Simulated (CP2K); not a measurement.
# GaHOF2 (SMILES [OH][Ga]([F])[F]): a chain of runs

Aim: energy and forces (GFN2-xTB), then energy and forces, then energy and gradient, then energy and gradient, then energy and gradient, then energy and gradient of GaHOF2. 

Program for the calculation: CP2K 2026.2.

3 further runs of the same task are left out: 2 that didn't finish, 1 set aside as unsound or not needed.

### 1 The molecule

GaHOF2: 5 atoms, total charge 0, spin state singlet. SMILES: `[OH][Ga]([F])[F]`. One bond was lengthened or shortened from a relaxed shape.

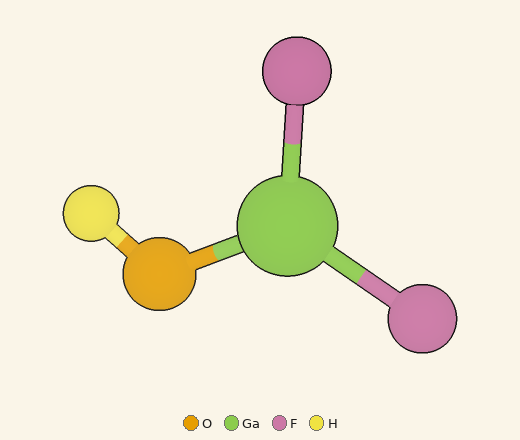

The structure, seen from a chosen angle (oxygen amber, gallium green, fluorine pink, hydrogen yellow).

### 2 Energy and gradient at GFN2-xTB (run 1)

The input, mol.inp:

```
&FORCE_EVAL
  METHOD QUICKSTEP
  &DFT
    &QS
      METHOD XTB
      EPS_DEFAULT 1.0E-10
      &XTB
        GFN_TYPE TBLITE
        &TBLITE
          METHOD GFN2
        &END TBLITE
        CHECK_ATOMIC_CHARGES F
      &END XTB
    &END QS
    &POISSON
      PERIODIC NONE
      POISSON_SOLVER ANALYTIC
    &END POISSON
    &SCF
      SCF_GUESS ATOMIC
      EPS_SCF 1.0E-07
      MAX_SCF 150
      ADDED_MOS 4
      &DIAGONALIZATION
        ALGORITHM STANDARD
      &END DIAGONALIZATION
      &MIXING
        METHOD DIRECT_P_MIXING
        ALPHA 0.4
      &END MIXING
    &END SCF
    # extra output
    &PRINT
      &MOMENTS
        PERIODIC F
        REFERENCE COM
        MAX_MOMENT 1
      &END MOMENTS
      &MO ON
        ENERGIES T
        OCCUPATION_NUMBERS T
        NDIGITS 6
        &EACH
          QS_SCF 0
        &END EACH
        ADD_LAST NUMERIC
      &END MO
      &HIRSHFELD OFF
      &END HIRSHFELD
    &END PRINT
  &END DFT
  &SUBSYS
    # box in angstrom
    &CELL
      ABC 10.4 10.9 9.7
      PERIODIC NONE
    &END CELL
    &COORD
      SCALED T
      O    0.48122183   0.60202894   0.49086258
      Ga   0.49494712   0.46008757   0.49806186
      F    0.61544231   0.38769399   0.58948041
      F    0.38455769   0.36852243   0.41051959
      H    0.41018817   0.63147757   0.43679351
    &END COORD
  &END SUBSYS
  # extra output
  &PRINT
    &FORCES ON
    &END FORCES
  &END PRINT
&END FORCE_EVAL
&GLOBAL
  PROJECT_NAME mol
  RUN_TYPE ENERGY_FORCE
  PRINT_LEVEL MEDIUM
&END GLOBAL
```

Launch:

```sh
$ OMP_NUM_THREADS=1 cp2k.psmp -i mol.inp -o mol.out
```

Output:

```text
CP2K| version string:                                       CP2K version 2026.2
[...]
 GLOBAL| Method name                                                        CP2K
[...]
 GLOBAL| Run type                                                   ENERGY_FORCE
[...]
                             - Atoms:                                          5
[...]
                             - Spherical basis functions:                     22
[...]
 Number of electrons:                                                         24
[...]
  *** SCF run converged in    16 steps ***
[...]
  Fermi energy:                                                -0.38348121665743
[...]
 TB_DIPOLE| Moment [Debye]         -1.30315849       2.54541795      -0.88274725
 TB_DIPOLE| Derivative [a.u.]       0.00000000       0.00000000       0.00000000
[...]
 ENERGY| Total FORCE_EVAL ( QS ) energy [hartree]            -15.358023053425358
 FORCES| Atomic forces [hartree/bohr]
 FORCES|   Atom     x               y               z               |f|
 FORCES|      1 -1.15706506E-02  9.19856660E-02 -6.36111951E-03   9.29285023E-02
 FORCES|      2  1.17688788E-02 -9.47556058E-02  6.45567959E-03   9.57016569E-02
 FORCES|      3 -1.52852814E-04 -8.72130583E-04 -1.32080079E-04   8.95221137E-04
 FORCES|      4 -2.56362262E-04 -1.13543437E-03 -2.07672315E-04   1.18239613E-03
 FORCES|      5  2.10986875E-04  4.77750470E-03  2.45192312E-04   4.78844295E-03
 FORCES| Sum    -5.59990422E-17 -1.38777878E-17 -2.99781901E-17
 FORCES| Total atomic force                                       6.50167486E-17
[...]
```

Run time: 1.6 s. Hardware: 1 thread of AMD EPYC 7R43 (Zen 3), shared host; peak memory 0.18 GiB.

### 3 Energy and forces at GFN2-xTB (run 2)

The input, calc.inp:

```
&GLOBAL
 PROJECT calc
 RUN_TYPE ENERGY_FORCE
 PRINT_LEVEL MEDIUM
&END GLOBAL
&FORCE_EVAL
 METHOD Quickstep
 &DFT
  CHARGE 0
  MULTIPLICITY 1
  &QS
   METHOD XTB
   EPS_DEFAULT 1.0E-10
   &XTB
    GFN_TYPE TBLITE
    &TBLITE
     METHOD GFN2
    &END TBLITE
    CHECK_ATOMIC_CHARGES F
   &END XTB
  &END QS
  &POISSON
   PERIODIC NONE
   POISSON_SOLVER ANALYTIC
  &END POISSON
  &SCF
   SCF_GUESS ATOMIC
   EPS_SCF 1.0E-07
   MAX_SCF 150
   ADDED_MOS 4
   &DIAGONALIZATION
    ALGORITHM STANDARD
   &END DIAGONALIZATION
   &MIXING
    METHOD DIRECT_P_MIXING
    ALPHA 0.4
   &END MIXING
  &END SCF
  &PRINT
   &MOMENTS
    PERIODIC F
    REFERENCE COM
    MAX_MOMENT 1
   &END MOMENTS
   &MO ON
    ENERGIES T
    OCCUPATION_NUMBERS T
    NDIGITS 6
    &EACH
     QS_SCF 0
    &END EACH
    ADD_LAST NUMERIC
   &END MO
   &HIRSHFELD OFF
   &END HIRSHFELD
  &END PRINT
 &END DFT
 &SUBSYS
  &CELL
   ABC [angstrom] 10.4 11 9.7
   PERIODIC NONE
  &END CELL
  &COORD
   SCALED T
   O    0.48045933   0.60500809   0.49046268
   Ga   0.49494712   0.45654373   0.49806186
   F    0.61544231   0.38480827   0.58948041
   F    0.38455769   0.36581100   0.41051959
   H    0.40942567   0.63418900   0.43639361
  &END COORD
 &END SUBSYS
 &PRINT
  &FORCES ON
  &END FORCES
 &END PRINT
&END FORCE_EVAL
```

Launch:

```sh
$ OMP_NUM_THREADS=1 cp2k.psmp -i calc.inp -o calc.out
```

Output:

```text
CP2K| version string:                                       CP2K version 2026.2
[...]
 GLOBAL| Method name                                                        CP2K
[...]
 GLOBAL| Run type                                                   ENERGY_FORCE
[...]
                             - Atoms:                                          5
[...]
                             - Spherical basis functions:                     22
[...]
 Number of electrons:                                                         24
[...]
  *** SCF run converged in    16 steps ***
[...]
  Fermi energy:                                                -0.39111783086501
[...]
 TB_DIPOLE| Moment [Debye]         -1.28051779       2.42900362      -0.86895124
 TB_DIPOLE| Derivative [a.u.]       0.00000000       0.00000000       0.00000000
[...]
 ENERGY| Total FORCE_EVAL ( QS ) energy [hartree]            -15.368412528245209
 FORCES| Atomic forces [hartree/bohr]
 FORCES|   Atom     x               y               z               |f|
 FORCES|      1 -4.41042630E-03  3.29826483E-02 -2.46420595E-03   3.33673382E-02
 FORCES|      2  4.62860162E-03 -3.44686363E-02  2.59902438E-03   3.48750021E-02
 FORCES|      3 -2.09266494E-04 -3.45315632E-04 -1.61216248E-04   4.34771238E-04
 FORCES|      4 -4.57614010E-05 -4.30137540E-04 -4.08473423E-05   4.34489257E-04
 FORCES|      5  3.68525825E-05  2.26144118E-03  6.72451563E-05   2.26274087E-03
 FORCES| Sum     2.04643160E-17 -2.29850861E-17 -3.55618313E-17
 FORCES| Total atomic force                                       4.70292064E-17
[...]
```

It took 1.3 s on 1 thread of AMD EPYC 7R43 (Zen 3), shared host; peak memory 0.19 GiB.

### 4 Energy and forces at GFN2-xTB (run 3)

The input, job.inp:

```
&GLOBAL
 PROJECT job
 RUN_TYPE ENERGY_FORCE
 PRINT_LEVEL MEDIUM
&END GLOBAL
&FORCE_EVAL
 METHOD QUICKSTEP
 &DFT
  CHARGE 0
  MULTIPLICITY 1
  &QS
   METHOD XTB
   EPS_DEFAULT 1.0E-10
   &XTB
    GFN_TYPE TBLITE
    &TBLITE
     METHOD GFN2
    &END TBLITE
    CHECK_ATOMIC_CHARGES F
   &END XTB
  &END QS
  ! no periodic images
  &POISSON
   PERIODIC NONE
   POISSON_SOLVER ANALYTIC
  &END POISSON
  &SCF
   SCF_GUESS ATOMIC
   EPS_SCF 1.0E-07
   MAX_SCF 150
   ADDED_MOS 4
   &DIAGONALIZATION
    ALGORITHM STANDARD
   &END DIAGONALIZATION
   &MIXING
    METHOD DIRECT_P_MIXING
    ALPHA 0.4
   &END MIXING
  &END SCF
  &PRINT
   &MOMENTS
    PERIODIC F
    REFERENCE COM
    MAX_MOMENT 1
   &END MOMENTS
   &MO ON
    ENERGIES T
    OCCUPATION_NUMBERS T
    NDIGITS 6
    &EACH
     QS_SCF 0
    &END EACH
    ADD_LAST NUMERIC
   &END MO
   &HIRSHFELD OFF
   &END HIRSHFELD
  &END PRINT
 &END DFT
 &SUBSYS
  &CELL
   ABC [angstrom] 10.4 11 9.7
   PERIODIC NONE
  &END CELL
  &COORD
   SCALED T
   O    0.47969692   0.60891482   0.49006278
   Ga   0.49494712   0.45263700   0.49806186
   F    0.61544231   0.38090155   0.58948041
   F    0.38455769   0.36190427   0.41051959
   H    0.40866327   0.63809573   0.43599371
  &END COORD
 &END SUBSYS
 ! extra output
 &PRINT
  &FORCES ON
  &END FORCES
 &END PRINT
&END FORCE_EVAL
```

Launch:

```sh
$ OMP_NUM_THREADS=1 cp2k.psmp job.inp > job.out
```

Output:

```text
CP2K| version string:                                       CP2K version 2026.2
[...]
 GLOBAL| Method name                                                        CP2K
[...]
 GLOBAL| Run type                                                   ENERGY_FORCE
[...]
                             - Atoms:                                          5
[...]
                             - Spherical basis functions:                     22
[...]
 Number of electrons:                                                         24
[...]
  *** SCF run converged in    17 steps ***
[...]
  Fermi energy:                                                -0.39898974666731
[...]
 TB_DIPOLE| Moment [Debye]         -1.25551192       2.29569851      -0.85381283
 TB_DIPOLE| Derivative [a.u.]       0.00000000       0.00000000       0.00000000
[...]
 ENERGY| Total FORCE_EVAL ( QS ) energy [hartree]            -15.371051837369350
 FORCES| Atomic forces [hartree/bohr]
 FORCES|   Atom     x               y               z               |f|
 FORCES|      1  1.43852371E-04 -1.89556315E-04  1.06722155E-04   2.60796318E-04
 FORCES|      2  1.42694206E-04  1.09221669E-04  1.05876739E-04   2.08568678E-04
 FORCES|      3 -1.02419030E-04 -6.26743836E-06 -7.66491939E-05   1.28078247E-04
 FORCES|      4  3.46111784E-06  1.01048038E-05  3.97855524E-06   1.13980392E-05
 FORCES|      5 -1.87588665E-04  7.64972801E-05 -1.39928256E-04   2.46213846E-04
 FORCES| Sum    -2.36085023E-17  4.85722573E-17 -5.12827628E-17
 FORCES| Total atomic force                                       7.44751456E-17
[...]
```

Run time: 1.3 s. Hardware: 1 thread of AMD EPYC 7R43 (Zen 3), shared host; peak memory 0.18 GiB.

[end of part 1 of 2]
